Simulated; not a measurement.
# Run report: GaH₃Cl₂O, geometry relaxation

GaH₃Cl₂O, computed with RKS PBE/def2-SVP.

The input holds or restrains some coordinates. It belongs to a series of runs on one base structure; here: pulled along the bonds that form and break, towards end A. Figures and captions count atoms from 1; the log counts them from 0 in places.

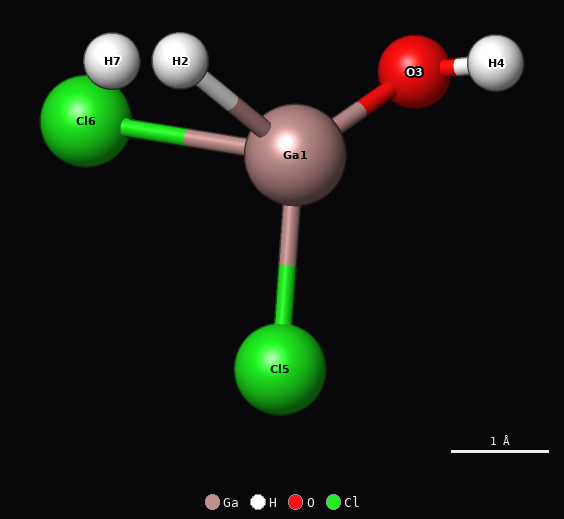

Figure 1. The starting structure (ball-and-stick view, seen at a tilt; atoms are numbered from 1 in the order of the input). Sticks mark near contacts. Bond lengths as drawn: Cl–Ga 2.24 to 2.54 Å, Ga–H 1.92 Å, Ga–O 1.79 Å and H–O 1.01 Å.

### Key numbers

```csv
quantity,value
outcome,converged under the restraints of the input
total energy,−79484.5067 eV
mean-field energy,−79484.5067 eV
"largest force (length of the vector) at the end, held atoms and coordinates included",1.028 eV/Å
hardware,"2 threads of Arm Neoverse V2, 24 GiB of memory available, shared host"
wall time,11 s (CPU time 22 s)
peak memory,0.14 GiB
```

### Input
```yaml
crystal:
  periodic: [false, false, false]
  atoms:
    - { symbol: Ga, position_ang: [0.0, 0.0, 0.0] }
    - { symbol: H, position_ang: [0.0, 0.0, 1.92] }
    - { symbol: O, position_ang: [1.5501, 0.0, -0.895] }
    - { symbol: H, position_ang: [1.85, -0.9519, -1.0499] }
    - { symbol: Cl, position_ang: [-1.9398, 0.0, -1.12] }
    - { symbol: Cl, position_ang: [-0.3177, 2.3894, 0.8009] }
    - { symbol: H, position_ang: [-0.13, 0.9775, 1.9581] }
basis:
  gaussian: { orbitals: def2-SVP }
hamiltonian:
  xc: pbe
relax:
  f_tol: 0.15
  max_steps: 25
  restrain:
    - { distance: [0, 5], at: 3.44, k: 30.0 }
    - { distance: [6, 1], at: 1.86, k: 30.0 }
    - { distance: [0, 1], at: 1.57, k: 30.0 }
    - { distance: [6, 5], at: 1.37, k: 30.0 }
output:
  orbitals: {}
```

Launch command:
```bash
dft run input.yaml --threads 2 --pin off --max-ram 3072MiB --backend cpu --events-out ev --progress --plain --runs-dir out
```

### Log
```
The last accepted step is kept in [file] (removed where the run ends without a failure and the disk answers)
Engine: dft, aarch64-unknown-linux-gnu
Functional definition: PBE
  parameter kappa = 0.804
  parameter beta = 0.06672455060314922
  exchange = pbe_x(kappa = kappa, mu = beta*pi^2/3)
  correlation = pbe_c(beta = beta)
1062 factors; their error is unknown
mean field evaluation 1: about -79475.9298 eV, gradient 6.6e1 eV
mean field evaluation 2: about -79373.7202 eV, gradient 2.0e2 eV
mean field evaluation 4: about -79482.1830 eV, gradient 2.6e1 eV
mean field evaluation 8: about -79483.7781 eV, gradient 2.7e-1 eV
mean field evaluation 16: about -79483.7246 eV, gradient 7.6e-5 eV
mean field -79483.72455266 eV, -2920.9730013069 hartree, gradient 2.4e-5 eV, S^2 0.000000; 0 other end points of the search recorded, 0 dependent functions left out
the calculation of the forces begins
reference -79483.72458919 eV, -2920.9730026493 hartree; 38, 38 occupied and 59, 59 virtual orbitals, 1062 factors
relax step   1: F+E_penalty+E_count = -79483.72455266 eV  Δ(F+E_penalty+E_count) = +0.000e0 eV  max|allowed force component| = 2.283e0 eV/Å  E_restraint = 28.66910833 eV  max|allowed force component, restraints' pulls added| = 3.618e1 eV/Å  Δτ_max = 0.0000 Å  (28 SCF iters, accepted)
  distance Ga 0 - Cl 5 = 2.5400 Å
  distance H 6 - H 1 = 0.9868 Å
  distance Ga 0 - H 1 = 1.9200 Å
  distance H 6 - Cl 5 = 1.8352 Å
these checks for a lower state are left out or cut short: starts, cluster_reference, orbital_swaps, neighbouring_geometries, increment
1062 factors; their error is unknown
mean field -79483.57448522 eV, -2920.9674864299 hartree, gradient 1.6e-5 eV, S^2 0.000000; 0 other end points of the search recorded, 0 dependent functions left out
the calculation of the forces begins
reference -79483.57452191 eV, -2920.9674877782 hartree; 38, 38 occupied and 59, 59 virtual orbitals, 1062 factors
relax step   2: F+E_penalty+E_count = -79483.57448522 eV  Δ(F+E_penalty+E_count) = +1.501e-1 eV  max|allowed force component| = 1.952e0 eV/Å  E_restraint = 13.15796145 eV  max|allowed force component, restraints' pulls added| = 2.461e1 eV/Å  Δτ_max = 0.1959 Å  (35 SCF iters, accepted)
  distance Ga 0 - Cl 5 = 2.7920 Å
  distance H 6 - H 1 = 1.3077 Å
  distance Ga 0 - H 1 = 1.8256 Å
  distance H 6 - Cl 5 = 1.6648 Å
these checks for a lower state are left out or cut short: starts, cluster_reference, orbital_swaps, neighbouring_geometries, increment
1062 factors; their error is unknown
mean field evaluation 32: about -79483.9343 eV, gradient 2.2e-4 eV
mean field -79483.93429604 eV, -2920.9807092337 hartree, gradient 1.1e-5 eV, S^2 0.000000; 0 other end points of the search recorded, 0 dependent functions left out
the calculation of the forces begins
reference -79483.93433309 eV, -2920.9807105952 hartree; 38, 38 occupied and 59, 59 virtual orbitals, 1062 factors
relax step   3: F+E_penalty+E_count = -79483.93429604 eV  Δ(F+E_penalty+E_count) = -3.598e-1 eV  max|allowed force component| = 2.207e0 eV/Å  E_restraint = 3.90601803 eV  max|allowed force component, restraints' pulls added| = 1.241e1 eV/Å  Δτ_max = 0.1937 Å  (34 SCF iters, accepted)
  distance Ga 0 - Cl 5 = 3.0356 Å
  distance H 6 - H 1 = 1.6132 Å
  distance Ga 0 - H 1 = 1.7162 Å
  distance H 6 - Cl 5 = 1.4908 Å
these checks for a lower state are left out or cut short: starts, cluster_reference, orbital_swaps, neighbouring_geometries, increment
1062 factors; their error is unknown
mean field -79484.25635549 eV, -2920.9925447004 hartree, gradient 5.4e-5 eV, S^2 0.000000; 0 other end points of the search recorded, 0 dependent functions left out
the calculation of the forces begins
reference -79484.25639323 eV, -2920.9925460870 hartree; 38, 38 occupied and 59, 59 virtual orbitals, 1062 factors
relax step   4: F+E_penalty+E_count = -79484.25635549 eV  Δ(F+E_penalty+E_count) = -3.221e-1 eV  max|allowed force component| = 1.599e0 eV/Å  E_restraint = 0.15884852 eV  max|allowed force component, restraints' pulls added| = 2.483e0 eV/Å  Δτ_max = 0.1946 Å  (31 SCF iters, accepted)
  distance Ga 0 - Cl 5 = 3.3417 Å
  distance H 6 - H 1 = 1.8722 Å
  distance Ga 0 - H 1 = 1.5833 Å
  distance H 6 - Cl 5 = 1.3453 Å
these checks for a lower state are left out or cut short: starts, cluster_reference, orbital_swaps, neighbouring_geometries, increment
1062 factors; their error is unknown
mean field -79484.40384554 eV, -2920.9979648595 hartree, gradient 5.1e-5 eV, S^2 0.000000; 0 other end points of the search recorded, 0 dependent functions left out
the calculation of the forces begins
reference -79484.40388371 eV, -2920.9979662624 hartree; 38, 38 occupied and 59, 59 virtual orbitals, 1062 factors
relax step   5: F+E_penalty+E_count = -79484.40384554 eV  Δ(F+E_penalty+E_count) = -1.475e-1 eV  max|allowed force component| = 1.345e0 eV/Å  E_restraint = 0.00586280 eV  max|allowed force component, restraints' pulls added| = 7.995e-1 eV/Å  Δτ_max = 0.1946 Å  (31 SCF iters, accepted)
  distance Ga 0 - Cl 5 = 3.4277 Å
  distance H 6 - H 1 = 1.8701 Å
  distance Ga 0 - H 1 = 1.5789 Å
  distance H 6 - Cl 5 = 1.3623 Å
these checks for a lower state are left out or cut short: starts, cluster_reference, orbital_swaps, neighbouring_geometries, increment
1062 factors; their error is unknown
mean field -79484.50668782 eV, -2921.0017442436 hartree, gradient 2.1e-5 eV, S^2 0.000000; 0 other end points of the search recorded, 0 dependent functions left out
the calculation of the forces begins
reference -79484.50672634 eV, -2921.0017456595 hartree; 38, 38 occupied and 59, 59 virtual orbitals, 1062 factors
relax step   6: F+E_penalty+E_count = -79484.50668782 eV  Δ(F+E_penalty+E_count) = -1.028e-1 eV  max|allowed force component| = 9.969e-1 eV/Å  E_restraint = 0.01086706 eV  max|allowed force component, restraints' pulls added| = 9.593e-2 eV/Å  Δτ_max = 0.1985 Å  (28 SCF iters, accepted)
  distance Ga 0 - Cl 5 = 3.4335 Å
  distance H 6 - H 1 = 1.8647 Å
  distance Ga 0 - H 1 = 1.5716 Å
  distance H 6 - Cl 5 = 1.3443 Å
1062 factors; their error is unknown
mean field evaluation 64: about -79484.5067 eV, gradient 1.1e-1 eV
```

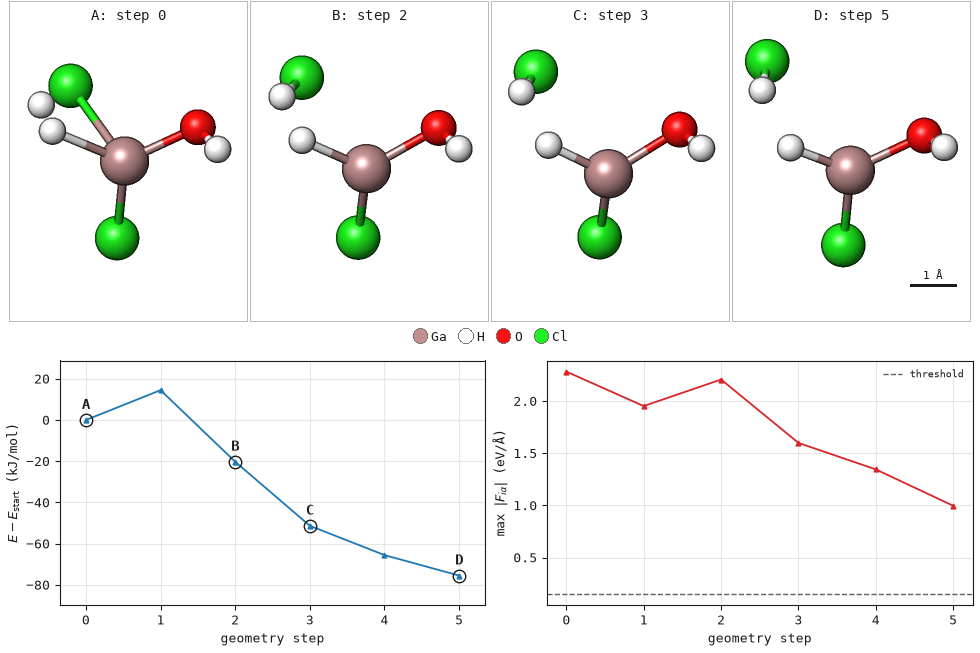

Figure 2. Frames of the restrained relaxation (ball-and-stick view, seen at a tilt) above the curves, on which the letters mark them (the first geometry is step 0 here and step 1 in the log).

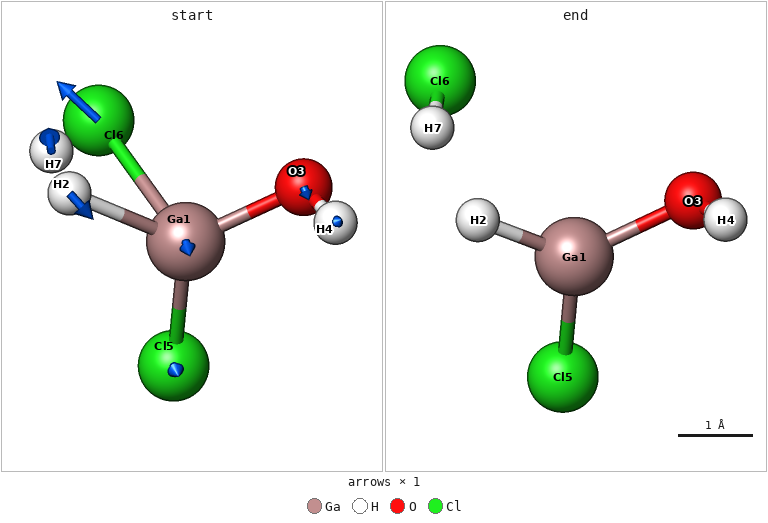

Figure 3. Before (left) and after (right) the restrained relaxation, at one scale (ball-and-stick view, seen at a tilt). The blue arrows give the displacements, at true length. The energy falls by 75.5 kJ/mol in 5 geometry steps. The largest force component goes from 2.3 to 1 eV/Å. The largest move after the best rigid fit is that of Cl6, 0.78 Å. Largest moves by element: Cl 0.78 Å, H 0.59 Å, Ga 0.26 Å, O 0.20 Å. Distances before and after: Ga1–Cl6 2.540 → 3.434 Å, Cl6–H7 1.835 → 1.344 Å, Ga1–H2 1.920 → 1.572 Å, Ga1–Cl5 2.240 → 2.159 Å. New bonds form: Cl6–H7 (1.84 → 1.34 Å). Bonds break: Ga1–Cl6 (2.54 → 3.43 Å). Among the angles that change: Ga1–O3–H4 109.5° → 114.1°, H2–Ga1–O3 120.0° → 123.1°. (Atoms are counted from 1 in the order of the input.)

```
mean field -79484.50668782 eV, -2921.0017442436 hartree, gradient 2.1e-5 eV, S^2 0.000000; 1 other end points of the search recorded, 0 dependent functions left out
the calculation of the forces begins
reference -79484.50672634 eV, -2921.0017456595 hartree; 38, 38 occupied and 59, 59 virtual orbitals, 1062 factors
Total energy: -79484.50672634 eV, -2921.0017456595 hartree
Atom 0 at    -0.026644    -0.253239    -0.045597 Å, force    -0.037112     0.137151    -0.008195 eV/Å
Atom 1 at    -0.065291    -0.262648     1.525460 Å, force    -0.009564    -0.066953     0.080840 eV/Å
Atom 2 at     1.499744    -0.170523    -0.987903 Å, force    -0.057181    -0.016852    -0.085129 eV/Å
Atom 3 at     1.983482    -1.014645    -1.037837 Å, force     0.054126     0.007302     0.032252 eV/Å
Atom 4 at    -1.893951    -0.287753    -1.128291 Å, force     0.030629    -0.010888    -0.017978 eV/Å
Atom 5 at    -0.294210     2.836337     1.428222 Å, force     0.106803    -0.996904     0.225315 eV/Å
Atom 6 at    -0.190530     1.567472     1.860047 Å, force    -0.087701     0.947144    -0.227104 eV/Å
Dipole moment:     0.270979    -0.484273     0.322359 e Å
```

### Trajectory as extended XYZ (Å, eV, eV/Å), 6 frames, from step=1 to step=6
```
7
Properties=species:S:1:pos:R:3:forces:R:3 step=1 energy=-79483.72455
Ga    0.0000    0.0000    0.0000   -1.4502   2.2825   0.0935
H     0.0000    0.0000    1.9200   -0.0842   0.2444  -0.1614
O     1.5501    0.0000   -0.8950    0.6079  -1.7837   0.0705
H     1.8500   -0.9519   -1.0499   -0.2541   1.3118   0.0864
Cl   -1.9398    0.0000   -1.1200    0.7578  -0.5906   0.6189
Cl   -0.3177    2.3894    0.8009    0.3709  -0.9642   0.2638
H    -0.1300    0.9775    1.9581    0.0519  -0.5001  -0.9717
7
Properties=species:S:1:pos:R:3:forces:R:3 step=2 energy=-79483.57449
Ga    0.0075   -0.1390    0.0165   -1.3309   1.5452   0.7782
H     0.0167   -0.1305    1.8421   -0.1174   0.1024  -1.0331
O     1.5506   -0.0122   -0.8913    0.2728  -1.1658   0.0169
H     1.8528   -0.9464   -1.0521    0.0403   0.7593  -0.0421
Cl   -1.9319   -0.0071   -1.1136    0.8913  -0.4713   0.6298
Cl   -0.3281    2.4858    0.9073    0.4115  -1.9523   1.3669
H    -0.1550    1.1644    1.9051   -0.1676   1.1825  -1.7166
7
Properties=species:S:1:pos:R:3:forces:R:3 step=3 energy=-79483.93430
Ga    0.0138   -0.2844    0.0359   -1.1018   1.4262   0.5776
H     0.0286   -0.2444    1.7515   -0.1067  -0.3300  -1.1099
O     1.5474   -0.0223   -0.8901   -0.2082  -0.8257   0.1519
H     1.8569   -0.9411   -1.0542    0.3575   0.2950  -0.2183
Cl   -1.9185   -0.0122   -1.1050    0.9654  -0.4915   0.6230
Cl   -0.3362    2.5678    1.0142    0.3779  -2.2069   1.5661
H    -0.1795    1.3516    1.8619   -0.2840   2.1329  -1.5904
7
Properties=species:S:1:pos:R:3:forces:R:3 step=4 energy=-79484.25636
Ga    0.0019   -0.4372    0.0302   -0.5208   1.5992  -0.3388
H     0.0130   -0.3080    1.6081   -0.0991  -0.4918  -0.0162
O     1.5296   -0.0586   -0.8923   -0.4988  -0.7629   0.2316
H     1.8898   -0.9492   -1.0709    0.4997   0.0843  -0.2857
Cl   -1.8804   -0.0537   -1.0827    0.5847  -0.4838   0.3560
Cl   -0.3426    2.6856    1.1689    0.1596  -0.9050   0.5391
H    -0.1988    1.5361    1.8527   -0.1253   0.9600  -0.4862
7
Properties=species:S:1:pos:R:3:forces:R:3 step=5 energy=-79484.40385
Ga    0.0006   -0.3457    0.0159    0.1966   0.8079  -0.3888
H     0.0002   -0.3159    1.5945   -0.0410  -0.2097  -0.0066
O     1.5400   -0.1359   -0.9496   -0.5313  -0.5304   0.3019
H     1.9406   -1.0197   -1.0826    0.1548   0.1831  -0.0739
Cl   -1.8674   -0.1007   -1.0673    0.1815  -0.2212   0.1018
Cl   -0.3880    2.8007    1.3191    0.2303  -1.3453   0.4189
H    -0.2132    1.5323    1.7841   -0.1910   1.3155  -0.3533
7
Properties=species:S:1:pos:R:3:forces:R:3 step=6 energy=-79484.50669
Ga   -0.0266   -0.2532   -0.0456   -0.0371   0.1372  -0.0082
H    -0.0653   -0.2626    1.5255   -0.0096  -0.0670   0.0808
O     1.4997   -0.1705   -0.9879   -0.0572  -0.0169  -0.0851
H     1.9835   -1.0146   -1.0378    0.0541   0.0073   0.0323
Cl   -1.8940   -0.2878   -1.1283    0.0306  -0.0109  -0.0180
Cl   -0.2942    2.8363    1.4282    0.1068  -0.9969   0.2253
H    -0.1905    1.5675    1.8600   -0.0877   0.9471  -0.2271
```

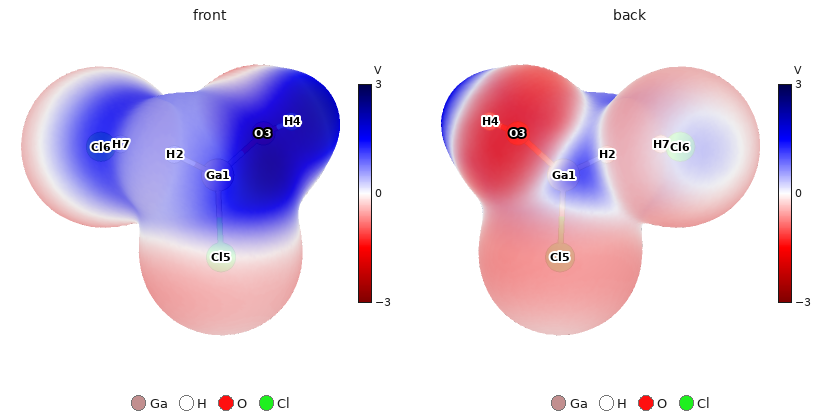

Figure 4. The electrostatic potential painted on the density surface at 0.001 e/bohr³, seen face on and from behind; red is negative and blue positive.

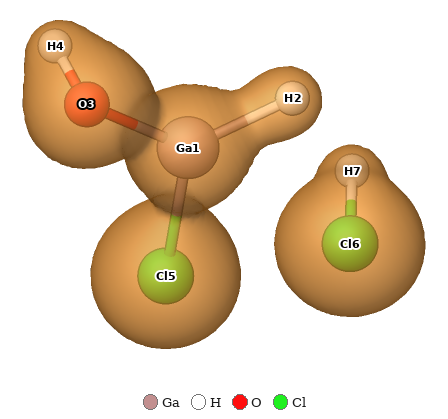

Figure 5. Isosurface of the electron density at 0.5 e/Å³ (orange), seen at an oblique angle. At this value the surface falls into two separate pieces. It is pinched off along the Ga···H (2.64 Å) contacts. On the grid the lowest density along these lines, outside the cores, is 0.11 e/Å³ (Ga···H, 2.64 Å), 0.86 e/Å³ (Ga–O, 1.80 Å), 0.61 e/Å³ (Ga–Cl, 2.16 Å) and 2.3 e/Å³ (O–H, 0.97 Å).
